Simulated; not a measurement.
**Simulated STM of Fe monolayer on Rh(100), started antiferromagnetic**

What would an STM show on Fe monolayer on Rh(100), started antiferromagnetic at several biases?

Calculated with an electronic-structure code; plane-wave DFT, PBE, built-in PAW, in the first sound run; inputs show where later runs differ.

## Step 1: The structure

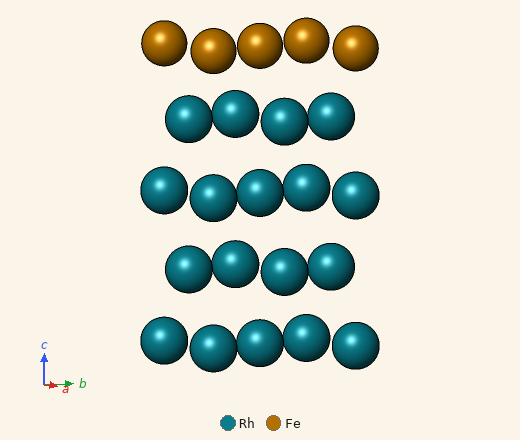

The starting structure, seen from the side, with the c axis up (rhodium blue, iron orange). Some periodic images of atoms are drawn too.

The cell holds 10 atoms: 8 Rh and 2 Fe. Cell: a = 3.800 Å, b = 3.800 Å, c = 24.520 Å, α = 90.0°, β = 90.0°, γ = 90.0°. Vacuum lies along c.

## Step 2: Relaxing the slab

The structure is relaxed first, because levels and dipoles at a surface follow the positions of the outer atoms.

Contents of input.yaml:

```yaml
crystal:
  lattice:
    - [3.8, 0.0, 0.0]
    - [0.0, 3.8, 0.0]
    - [0.0, 0.0, 24.5197183099]
  atoms:
    - { symbol: Rh, position: [0.0, 0.0, 0.3466597737] }
    - { symbol: Rh, position: [0.5, 0.5, 0.3466597737] }
    - { symbol: Rh, position: [0.0, 0.5, 0.424148429] }
    - { symbol: Rh, position: [0.5, 0.0, 0.424148429] }
    - { symbol: Rh, position: [0.0, 0.0, 0.5016370843] }
    - { symbol: Rh, position: [0.5, 0.5, 0.5016370843] }
    - { symbol: Rh, position: [0.0, 0.5, 0.5791257396] }
    - { symbol: Rh, position: [0.5, 0.0, 0.5791257396] }
    - { symbol: Fe, position: [0.0, 0.0, 0.6533402263], spin: 3.0 }
    - { symbol: Fe, position: [0.5, 0.5, 0.6533402263], spin: -3.0 }
magnetization:
  spin_polarized: true
kpoints:
  mp_grid: { grid: [7, 7, 1] }
hamiltonian:
  xc: pbe
scf:
  occupations: { method: fermi_dirac, width: 0.1 }
  convergence: { dr2_threshold: 1.0e-08 }
efield:
  axis: 3
  dipole_correction: true
  ramp_position: 0.97
  ramp_width: 0.06
relax:
  f_tol: 0.015
  max_steps: 90
  constraints: [{ sites: [0, 1, 2, 3] }]
output:
  write_potential: true
  write_density: true
  volumetric_format: npy
```

Launch:

```bash
dft run input.yaml --threads 4 --pin off --max-ram 6144MiB --backend cpu --events-out ev --progress --plain --runs-dir out
```

Numbers of over 12 decimals in the logs are rounded to 6 here.

The log of the run:

```text
Engine: dft, aarch64-unknown-linux-gnu
Pseudopotentials: kind: paw
Pseudopotential: Rh, paw, valence charge 17, recommended cutoff 420 eV (normal), Rh.paw
Pseudopotential: Fe, paw, valence charge 16, recommended cutoff 420 eV (normal), Fe.paw
Functional definition: PBE
  parameter kappa = 0.804
  parameter beta = 0.066725
  exchange = pbe_x(kappa = kappa, mu = beta*pi^2/3)
  correlation = pbe_c(beta = beta)
Crystal: 10 atoms, lattice volume = 354.065 Å³
Basis set: ecut = 420 eV, 6913 PW (Γ), exchange–correlation on 54×54×360 points (8 copies of the dense FFT grid, shifted against one another)
Bands: 105, of which v1, the nominal top of the filled ones, is band 84 counted from 1 (83 counted from 0)
Symmetry: 8 space group operations
k-points: 10 of 49
Non-local potential: Rh, projectors of the file, l = 0: 3, l = 1: 2, l = 2: 2, l = 3: 1
Non-local potential: Fe, projectors of the file, l = 0: 3, l = 1: 2, l = 2: 3, l = 3: 1
PAW form: soft (Blöchl's): semilocal exchange-correlation on the pseudo side does not see the compensation charge
PAW one-centre angular grid: Rh, 590 points (default); XC on 64 Gauss nodes
PAW one-centre angular grid: Fe, 590 points (default); XC on 64 Gauss nodes
Initial density: superposition of atomic densities (neutral atoms: chi_scale 0, normalization atom)
Starting moments: Σ|m| = 6 μB on 2 of 10 sites
Initial wavefunctions: pseudopotential atomic-orbital guess
Functional: x = pbe(κ = 0.804, μ = 0.219515), c = pbe(β = 0.066725)
SCF iter   1: F=—  HF=-60182.970546 eV  |F-HF|=—  |Δ(HF+E_count)|=         —  Δρ=3.32e-2 (↑3.32e-2 ↓3.32e-2)  dr2=2.70e1  dr2_m=2.13e-1  M=-0.000 μB ∫|m|=6.445 μB  β_m=0.30  ethr=3.10e-3  p=-0.000 e·Å  D=-1.85e-7 V/Å  ΔV_dip=0.00 eV  dr2_dipole=4.74e0  V_vac-E_F(+/−)=5.90/5.90 eV  ⟨swp⟩=7.7  Hψ=9125  notcnv=0  defer=28
Mixer restart at iter 1: flushing history
efield: sawtooth ramp at fractional position 0.9700 (set: `efield.ramp_position`, or a place that a band, a saddle search or an elastic batch's reference lends), width 0.0600; the density the first Hamiltonian is built on has a dipole p = -0.000 e·Å; the dipole correction subtracts the counter field D = -1.85e-7 V/Å, which shifts the + side's vacuum level by +0.00 eV against the − side's; the planar-averaged density in the ramp window peaks in size at 1.9e-5 e/Å³
preconditioner: auto → LDOS  [metal: Δε(μ)=0.026 eV  Ē_g=5.937 eV  σ=0.100 eV  W_gap=0.07  n_scr=90 (ndim 8)  ℏωp=18.5 eV  f_vac=0.552  D(μ)=14.00/eV (n_scr^D=132)]
spin=Collinear: LDOS preconditioning applied to the charge; magnetization (m = ρ↑ − ρ↓) channel mixes plain (no charge-response kernel on spin).
SCF iter   2: F=—  HF=-60179.646348 eV  |F-HF|=—  |Δ(HF+E_count)|=    3.32e0  Δρ=1.52e-2 (↑1.52e-2 ↓1.52e-2)  dr2=5.57e0  dr2_m=1.64e-1  M=0.000 μB ∫|m|=6.571 μB  β_m=0.38  ethr=3.10e-3  p=0.006 e·Å  D=3.13e-3 V/Å  ΔV_dip=-0.08 eV  dr2_dipole=1.10e0  V_vac-E_F(+/−)=5.53/5.61 eV  ⟨swp⟩=2.4  Hψ=3920  notcnv=0  defer=52
density mixer auto → msr1: a metal under ldos (density of states about μ 2.97 of a free-electron gas's, 90 screened modes)
SCF iter   3: F=—  HF=-60179.636530 eV  |F-HF|=—  |Δ(HF+E_count)|=   9.82e-3  Δρ=6.54e-3 (↑6.52e-3 ↓6.54e-3)  dr2=3.16e-1  dr2_m=5.42e-2  M=0.000 μB ∫|m|=6.715 μB  β_m=0.50  ethr=3.10e-3  p=0.020 e·Å  D=1.02e-2 V/Å  ΔV_dip=-0.25 eV  dr2_dipole=7.49e-3  V_vac-E_F(+/−)=5.11/5.36 eV  ⟨swp⟩=2.2  Hψ=3282  notcnv=0  defer=52
SCF iter   4: F=—  HF=-60179.737169 eV  |F-HF|=—  |Δ(HF+E_count)|=   1.01e-1  Δρ=3.21e-3 (↑3.21e-3 ↓3.21e-3)  dr2=1.64e-1  dr2_m=1.43e-2  M=0.000 μB ∫|m|=6.756 μB  β_m=0.75  ethr=1.88e-4  p=0.027 e·Å  D=1.36e-2 V/Å  ΔV_dip=-0.33 eV  dr2_dipole=4.55e-2  V_vac-E_F(+/−)=4.90/5.23 eV  ⟨swp⟩=2.4  Hψ=3637  notcnv=0  defer=50
SCF iter   5: F=—  HF=-60179.789360 eV  |F-HF|=—  |Δ(HF+E_count)|=         —  Δρ=3.04e-3 (↑3.03e-3 ↓3.04e-3)  dr2=9.38e-2  dr2_m=1.68e-3  M=-0.000 μB ∫|m|=6.802 μB  β_m=0.75  ethr=9.76e-5  p=0.044 e·Å  D=2.25e-2 V/Å  ΔV_dip=-0.55 eV  dr2_dipole=5.61e-4  V_vac-E_F(+/−)=4.60/5.15 eV  ⟨swp⟩=2.0  Hψ=3870  notcnv=0  defer=52
SCF iter   6: F=—  HF=-60179.771106 eV  |F-HF|=—  |Δ(HF+E_count)|=   1.83e-2  Δρ=7.91e-4 (↑7.80e-4 ↓7.91e-4)  dr2=2.35e-2  dr2_m=5.01e-4  M=-0.000 μB ∫|m|=6.797 μB  β_m=0.65  ethr=5.58e-5  p=0.041 e·Å  D=2.10e-2 V/Å  ΔV_dip=-0.51 eV  dr2_dipole=4.39e-3  V_vac-E_F(+/−)=4.57/5.08 eV  ⟨swp⟩=2.0  Hψ=3935  notcnv=0  defer=52
SCF iter   7: F=—  HF=-60179.771874 eV  |F-HF|=—  |Δ(HF+E_count)|=   7.68e-4  Δρ=4.46e-4 (↑4.46e-4 ↓4.45e-4)  dr2=6.80e-4  dr2_m=5.39e-4  M=-0.000 μB ∫|m|=6.782 μB  β_m=0.83  ethr=1.40e-5  p=0.043 e·Å  D=2.21e-2 V/Å  ΔV_dip=-0.54 eV  dr2_dipole=1.43e-4  V_vac-E_F(+/−)=4.52/5.06 eV  ⟨swp⟩=2.0  Hψ=3085  notcnv=0  defer=52
SCF iter   8: F=—  HF=-60179.772329 eV  |F-HF|=—  |Δ(HF+E_count)|=   4.56e-4  Δρ=1.98e-4 (↑1.98e-4 ↓1.97e-4)  dr2=6.43e-4  dr2_m=9.36e-5  M=-0.000 μB ∫|m|=6.776 μB  β_m=0.91  ethr=4.05e-7  p=0.044 e·Å  D=2.27e-2 V/Å  ΔV_dip=-0.56 eV  dr2_dipole=1.76e-4  V_vac-E_F(+/−)=4.50/5.05 eV  ⟨swp⟩=3.4  Hψ=4295  notcnv=0  defer=52
SCF iter   9: F=—  HF=-60179.772490 eV  |F-HF|=—  |Δ(HF+E_count)|=   1.61e-4  Δρ=2.44e-4 (↑2.42e-4 ↓2.44e-4)  dr2=8.30e-4  dr2_m=7.62e-5  M=-0.000 μB ∫|m|=6.773 μB  β_m=0.67  ethr=3.83e-7  p=0.045 e·Å  D=2.31e-2 V/Å  ΔV_dip=-0.57 eV  dr2_dipole=2.93e-6  V_vac-E_F(+/−)=4.48/5.04 eV  ⟨swp⟩=2.0  Hψ=4016  notcnv=0  defer=52
SCF iter  10: F=—  HF=-60179.772353 eV  |F-HF|=—  |Δ(HF+E_count)|=   1.37e-4  Δρ=5.51e-5 (↑5.46e-5 ↓5.51e-5)  dr2=1.98e-5  dr2_m=8.25e-6  M=-0.000 μB ∫|m|=6.773 μB  β_m=0.71  ethr=3.83e-7  p=0.045 e·Å  D=2.31e-2 V/Å  ΔV_dip=-0.57 eV  dr2_dipole=6.34e-6  V_vac-E_F(+/−)=4.48/5.04 eV  ⟨swp⟩=2.0  Hψ=3057  notcnv=0  defer=52
SCF iter  11: F=—  HF=-60179.772355 eV  |F-HF|=—  |Δ(HF+E_count)|=   1.39e-6  Δρ=1.85e-5 (↑1.80e-5 ↓1.85e-5)  dr2=1.83e-6  dr2_m=8.53e-7  M=-0.000 μB ∫|m|=6.773 μB  β_m=0.70  ethr=1.18e-8  p=0.045 e·Å  D=2.32e-2 V/Å  ΔV_dip=-0.57 eV  dr2_dipole=8.51e-9  V_vac-E_F(+/−)=4.48/5.04 eV  ⟨swp⟩=2.1  Hψ=3001  notcnv=0  defer=52
SCF iter  12: F=—  HF=-60179.772355 eV  |F-HF|=—  |Δ(HF+E_count)|=   4.22e-7  Δρ=7.21e-6 (↑7.21e-6 ↓7.04e-6)  dr2=7.12e-7  dr2_m=8.67e-8  M=-0.000 μB ∫|m|=6.774 μB  β_m=0.78  ethr=1.09e-9  p=0.045 e·Å  D=2.32e-2 V/Å  ΔV_dip=-0.57 eV  dr2_dipole=2.35e-7  V_vac-E_F(+/−)=4.47/5.04 eV  ⟨swp⟩=2.2  Hψ=3675  notcnv=0  defer=52
[...]
SCF iter   4: F=—  HF=-60179.952450 eV  |F-HF|=—  |Δ(HF+E_count)|=   3.85e-5  Δρ=1.15e-4 (↑1.15e-4 ↓1.15e-4)  dr2=1.06e-5  dr2_m=3.85e-5  M=-0.000 μB ∫|m|=6.611 μB  β_m=0.63  ethr=1.85e-7  p=0.051 e·Å  D=2.61e-2 V/Å  ΔV_dip=-0.64 eV  dr2_dipole=1.91e-9  V_vac-E_F(+/−)=4.40/5.04 eV  ⟨swp⟩=2.2  Hψ=3960  notcnv=0  defer=50
SCF iter   5: F=—  HF=-60179.952471 eV  |F-HF|=—  |Δ(HF+E_count)|=   2.08e-5  Δρ=4.31e-5 (↑4.30e-5 ↓4.31e-5)  dr2=8.38e-6  dr2_m=3.80e-6  M=-0.000 μB ∫|m|=6.611 μB  β_m=0.60  ethr=6.30e-9  p=0.051 e·Å  D=2.61e-2 V/Å  ΔV_dip=-0.64 eV  dr2_dipole=5.14e-7  V_vac-E_F(+/−)=4.40/5.04 eV  ⟨swp⟩=3.0  Hψ=4770  notcnv=0  defer=50
SCF iter   6: F=—  HF=-60179.952469 eV  |F-HF|=—  |Δ(HF+E_count)|=   1.52e-6  Δρ=7.69e-6 (↑7.59e-6 ↓7.69e-6)  dr2=1.74e-6  dr2_m=9.79e-8  M=-0.000 μB ∫|m|=6.611 μB  β_m=0.65  ethr=4.99e-9  p=0.051 e·Å  D=2.62e-2 V/Å  ΔV_dip=-0.64 eV  dr2_dipole=6.92e-7  V_vac-E_F(+/−)=4.40/5.04 eV  ⟨swp⟩=2.0  Hψ=3940  notcnv=0  defer=50
SCF iter   7: F=—  HF=-60179.952469 eV  |F-HF|=—  |Δ(HF+E_count)|=   1.90e-7  Δρ=3.94e-6 (↑3.93e-6 ↓3.94e-6)  dr2=2.90e-7  dr2_m=2.21e-8  M=0.000 μB ∫|m|=6.611 μB  β_m=0.60  ethr=1.04e-9  p=0.051 e·Å  D=2.62e-2 V/Å  ΔV_dip=-0.64 eV  dr2_dipole=4.02e-8  V_vac-E_F(+/−)=4.40/5.04 eV  ⟨swp⟩=2.1  Hψ=2927  notcnv=0  defer=50
SCF iter   8: F=—  HF=-60179.952469 eV  |F-HF|=—  |Δ(HF+E_count)|=   3.14e-8  Δρ=2.25e-6 (↑2.25e-6 ↓2.23e-6)  dr2=1.93e-8  dr2_m=1.15e-8  M=0.000 μB ∫|m|=6.611 μB  β_m=0.62  ethr=1.73e-10  p=0.051 e·Å  D=2.62e-2 V/Å  ΔV_dip=-0.64 eV  dr2_dipole=6.25e-10  V_vac-E_F(+/−)=4.40/5.04 eV  ⟨swp⟩=2.1  Hψ=3285  notcnv=0  defer=50
SCF iter   9: F=—  HF=-60179.952469 eV  |F-HF|=—  |Δ(HF+E_count)|=   1.10e-8  Δρ=6.76e-7 (↑6.76e-7 ↓6.71e-7)  dr2=3.04e-8  dr2_m=7.52e-10  M=0.000 μB ∫|m|=6.611 μB  β_m=0.62  ethr=1.15e-11  p=0.051 e·Å  D=2.62e-2 V/Å  ΔV_dip=-0.64 eV  dr2_dipole=1.17e-8  V_vac-E_F(+/−)=4.40/5.04 eV  ⟨swp⟩=3.0  Hψ=4489  notcnv=0  defer=50
SCF iter  10: F=—  HF=-60179.952469 eV  |F-HF|=—  |Δ(HF+E_count)|=   1.66e-9  Δρ=2.91e-7 (↑2.91e-7 ↓2.91e-7)  dr2=3.06e-9  dr2_m=2.03e-10  M=0.000 μB ∫|m|=6.611 μB  β_m=0.69  ethr=1.15e-11  p=0.051 e·Å  D=2.62e-2 V/Å  ΔV_dip=-0.64 eV  dr2_dipole=1.33e-9  V_vac-E_F(+/−)=4.40/5.04 eV  ⟨swp⟩=1.8  Hψ=2206  notcnv=0  defer=50
SCF iter  11: F=—  HF=-60179.952469 eV  |F-HF|=—  |Δ(HF+E_count)|=   3.11e-9  Δρ=8.28e-7 (↑7.71e-7 ↓8.28e-7)  dr2=2.85e-8  dr2_m=3.39e-10  M=-0.000 μB ∫|m|=6.611 μB  β_m=0.63  ethr=1.82e-12  p=0.051 e·Å  D=2.62e-2 V/Å  ΔV_dip=-0.64 eV  dr2_dipole=9.14e-9  V_vac-E_F(+/−)=4.40/5.04 eV  ⟨swp⟩=2.1  Hψ=3876  notcnv=0  defer=50
SCF iter  12: F=-60179.952469 eV  HF=-60179.952469 eV  |F-HF|=1.06e-8  |Δ(HF+E_count)|=  1.89e-10  Δρ=4.68e-7 (↑4.52e-7 ↓4.68e-7)  dr2=8.15e-9  dr2_m=2.67e-10  M=0.000 μB ∫|m|=6.611 μB  ethr=1.82e-12  p=0.051 e·Å  D=2.62e-2 V/Å  ΔV_dip=-0.64 eV  dr2_dipole=2.92e-9  V_vac-E_F(+/−)=4.40/5.04 eV  ⟨swp⟩=6.7  Hψ=11406  notcnv=0
SCF 4 converged in 12 iterations: F = -60179.952469 eV  dr2 = 8.15e-9
relax step   4: F+E_penalty+E_count = -60179.95246936 eV  Δ(F+E_penalty+E_count) = -2.744e-3 eV  max|allowed force component| = 1.159e-2 eV/Å  Δτ_max = 0.0244 Å  (12 SCF iters, accepted)
NSCF: frozen V_eff on 10 k-points
the band table was solved once a step of the walk had ended and its energy, with any forces and stress, was formed, with the checks that follow a solve (10447 applications of the Hamiltonian). They found nothing against the state; the energy, forces and stress were not computed again (output.eigenvalues in the input reference)
WARN: The output density's exchange-correlation potential varies sharply where the density is thin. Do not read a vacuum level from v_tot or v_xc, or from such a field of the output density. On a cell that repeats whose density bears no net charge and no dipole along the vacuum's axis use v_es (v_loc + v_h of the components); under efield.dipole_correction with no amplitude use v_es + v_field, which holds any externa [...]
SCF converged after 12 iterations
Magnetization: 0.0000 μB (84.0000 up, 84.0000 down)
Absolute magnetization: 6.6080 μB (∫|ρ↑−ρ↓|, with the PAW one-centre terms)
Spin contamination: 3.2191 ħ² per cell (⟨S²⟩ above its minimum at these occupations)
Per-site moments (μB) at R_I (Å): [(0.011805, 1.108390), (-0.011805, 1.108390), (7.347828497009584e-10, 1.108390), (7.347831864610353e-10, 1.108390), (-0.090441, 1.108390), (0.090441, 1.108390), (3.665258222759428e-8, 1.041908), (3.66525827255624e-8, 1.041908), (2.872470, 1.041908), (-2.872470, 1.041908)]
Free energy (F): -60179.952469 eV
Harris-Foulkes:  -60179.952469 eV  (|F-HF|=1.06e-8)
Internal energy: -60179.474553 eV  (E = F + TS)
E sigma→0 (E₀):  -60179.713511 eV
Entropy (-TS):   -0.477916 eV (-47.792 meV/atom)
Fermi energy:    5.292880 eV
Dipole field:    D = 0.026131 V/Å  (p = 0.051131 e·Å, saw-weighted, corrected)
Work function:   Φ+ = 4.3960 eV   Φ− = 5.0368 eV
Levels:          The Fermi level and band energies are counted from a zero that moves with the ramp; work functions are not
--- Per-component energies (eV) ---
  E_band       = -3838.601466
  E_kinetic    = 5273.525669
  E_local      = -296233.693049  (includes V_loc(G=0)·N_el)
  E_nonlocal   = 3289.231848
  E_hartree    = 144565.221919
  E_xc         = -2002.039385
  E_vxc        = -2519.818676  (∫ρ·V_xc dr)
  E_paw        = -31435.197744  (= ΣΔE_a)
  E_vpaw       = -2778.310664  (= ΣTr[D̂ρ^β])
  E_aug_tail   = 0.008617  (compensation charges beyond the density's cutoff)
  E_efield     = 0.000668  (sawtooth field / dipole correction)
  E_vefield    = 0.000601  (∫n·V_field dr)
  E_ewald      = 116363.466903
  E_smearing   = -0.477916  (= −TS)
  E_closure    = 0.000000  (closes the sum)
  Σ components = -60179.952469   (vs F -60179.952469, Δ=0.00e0)
--- Forces (eV/Å), atoms counted from 1 ---
  atom   1  Rh     0.00000000     0.00000000     0.28027323
  atom   2  Rh     0.00000000     0.00000000     0.28027316
  atom   3  Rh    -0.00000000     0.00000000    -0.28135031
  atom   4  Rh    -0.00000000     0.00000000    -0.28135031
  atom   5  Rh     0.00000000    -0.00000000     0.00820082
  atom   6  Rh     0.00000000     0.00000000     0.00820076
  atom   7  Rh    -0.00000000     0.00000000    -0.01158541
  atom   8  Rh    -0.00000000    -0.00000000    -0.01158541
  atom   9  Fe     0.00000000     0.00000000     0.00448568
  atom  10  Fe     0.00000000     0.00000000     0.00448526
  max |Σ_I F_I| component: 4.75e-5 eV/Å
--- Band table (eV; the first three rows and the last of 20) ---
  k-point 0 ↑: bands = [... 80 lower, 5.5049, 5.5215, 5.7627, 5.7627, 5.8774, 6.0012, 6.0487, 6.1123, ... 17 higher]
  k-point 1 ↑: bands = [... 80 lower, 5.3869, 5.3999, 5.4982, 5.5744, 5.7009, 5.7243, 5.8673, 5.9721, ... 17 higher]
  k-point 2 ↑: bands = [... 80 lower, 4.7809, 5.0113, 5.1394, 5.2269, 5.2558, 5.3436, 5.5133, 5.5951, ... 17 higher]
  k-point 9 ↓: bands = [... 80 lower, 4.9798, 5.1851, 5.3101, 5.4241, 5.4518, 5.6629, 5.6747, 5.8497, ... 17 higher]
--- Relaxed structure (4 steps of the walk, 4 accepted, 0 SCFs on fresh bases) ---
  F+E_penalty+E_count = -60179.95246936 eV   max|allowed force component| = 1.159e-2 eV/Å
  atoms:
    - { symbol: Rh, position: [0.0, 0.0, 0.3466597737] }
    - { symbol: Rh, position: [0.500000, 0.500000, 0.3466597737] }
    - { symbol: Rh, position: [0.0, 0.500000, 0.424148] }
    - { symbol: Rh, position: [0.500000, 0.0, 0.424148] }
    - { symbol: Rh, position: [5.032319278808855e-19, 0.0, 0.502038] }
    - { symbol: Rh, position: [0.500000, 0.500000, 0.502038] }
    - { symbol: Rh, position: [6.269168328495619e-18, 0.500000, 0.584126] }
    - { symbol: Rh, position: [0.500000, 0, 0.584126] }
    - { symbol: Fe, position: [-1.6778127449402334e-18, 0.0, 0.652002] }
    - { symbol: Fe, position: [0.500000, 0.500000, 0.652002] }
```

Wall time 2.7 min (4 threads of Arm Neoverse V1, shared host); peak memory 1.3 GiB; 10 min of CPU time.

The steps of the relaxation:

| step | energy less that of the first step (eV) | largest force component (eV/Å) |
| --- | --- | --- |
| 1 | 0.0000 | 1.2746 |
| 2 | -0.1590 | 0.2938 |
| 3 | -0.1774 | 0.1251 |
| 4 | -0.1801 | 0.0116 |

The run keeps the 8 symmetry operations that it works with, so distortions that break them were not tested.

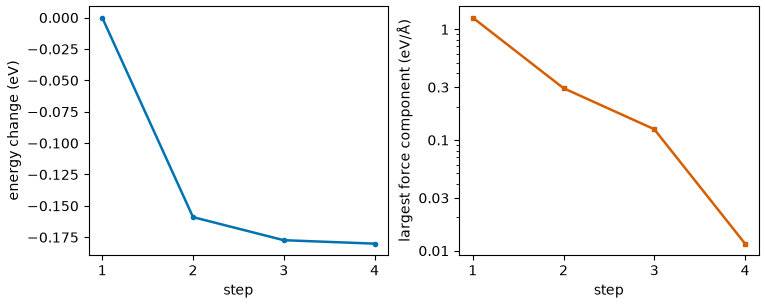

Energy and largest force along the relaxation.

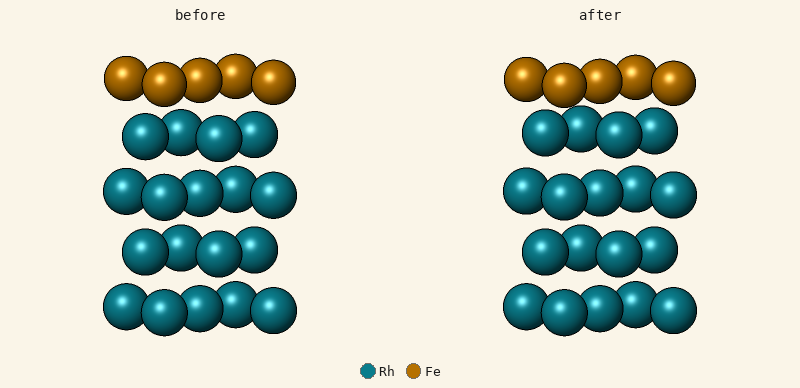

The structure before and after the relaxation, drawn at the same scale.

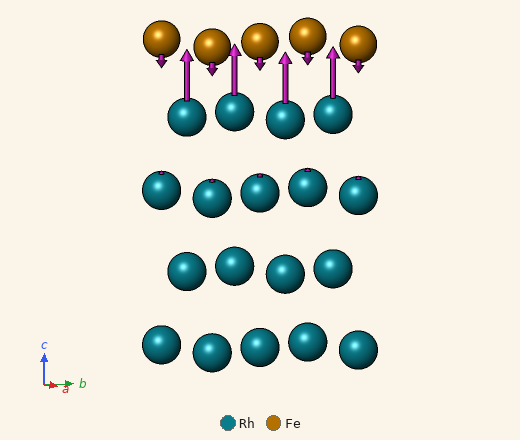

Displacements in the relaxation, exaggerated; the longest in the cell stands for 0.12 Å. Some periodic images of atoms are drawn too.

The atoms that moved most (Å):

| atom | dx | dy | dz | length |
| --- | --- | --- | --- | --- |
| Rh7 | 0.000 | 0.000 | 0.123 | 0.123 |
| Rh8 | 0.000 | 0.000 | 0.123 | 0.123 |
| Fe9 | 0.000 | 0.000 | -0.033 | 0.033 |
| Fe10 | 0.000 | 0.000 | -0.033 | 0.033 |
| Rh6 | 0.000 | 0.000 | 0.010 | 0.010 |
| Rh5 | 0.000 | 0.000 | 0.010 | 0.010 |

This step gave:

| Item | Value |
| --- | --- |
| energy at zero smearing | -60179.7135 eV |
| work function, upper face | 4.396 eV |
| work function, lower face | 5.037 eV |
| dipole along the normal | 0.05113 e·Å |
| step between the vacuum levels | -0.6407 eV |

Site moment by atom:

| atom | site moment (μB) |
| --- | --- |
| Rh1 | 0.01 |
| Rh2 | -0.01 |
| Rh3 | 0.00 |
| Rh4 | 0.00 |
| Rh5 | -0.09 |
| Rh6 | 0.09 |
| Rh7 | 0.00 |
| Rh8 | 0.00 |
| Fe9 | 2.87 |
| Fe10 | -2.87 |

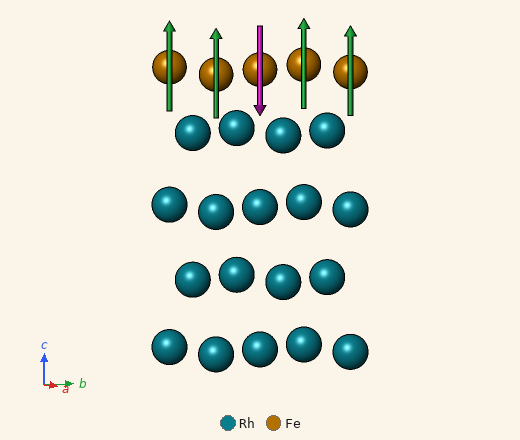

Site moment as arrows, the longest 2.87 μB. Up and down stand for the sign. Arrows give size and sign along the axis of quantisation, drawn up and down the page. The two directions have two colours. Some periodic images of atoms are drawn too.

The relaxation took 4 steps and lowered the energy by 0.18 eV; the largest force on the free atoms ends at 0.012 eV/Å.

The work function of the upper face is 4.40 eV.

[end of part 1 of 3]

[Logs are printed without paths, hosts, clocks, repeated set-up lines and the standing remarks that a program may print on its own settings, such as how far it seeks lower states.]

[Hosts, paths, dates, database ids (printed as entryN), source tags and the programs' standing remarks are cut or masked in the printed files.]
